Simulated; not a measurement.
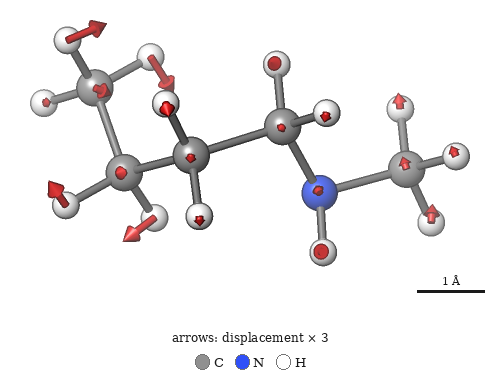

A relaxation of C$_{5}$H$_{13}$N. The starting structure is drawn; red arrows show the displacements, magnified 3 times. The two geometries are superimposed by the best rigid fit.

Style: ball-and-stick. Shown from a free direction.

The start comes from GFN2-xTB.

All numbers below come from an electronic-structure code, RKS PBE0-D4/def2-TZVP. Settings: force threshold 0.005 eV/Å; at most 150 steps.

### What happened in the run?

The largest moves after the best rigid fit, 0.25 Å, are those of H atoms. Largest moves by element: H 0.25 Å, C 0.11 Å, N 0.05 Å. Among the contacts that change: C–C 1.527 → 1.519 Å, C–H 1.088 → 1.092 Å. After 7 geometry steps the energy has fallen by 0.50 kcal/mol. Largest force component: 0.48 eV/Å at the start, 0.0045 eV/Å at the end.

Time and hardware: the PBE0-D4/def2-TZVP relaxation behind this (19 atoms in its input) took 10 s of wall time on one NVIDIA H100 GPU, with 2 threads of AMD EPYC 7R13. The host and GPU were shared, so the time is rough. The program was a development build.
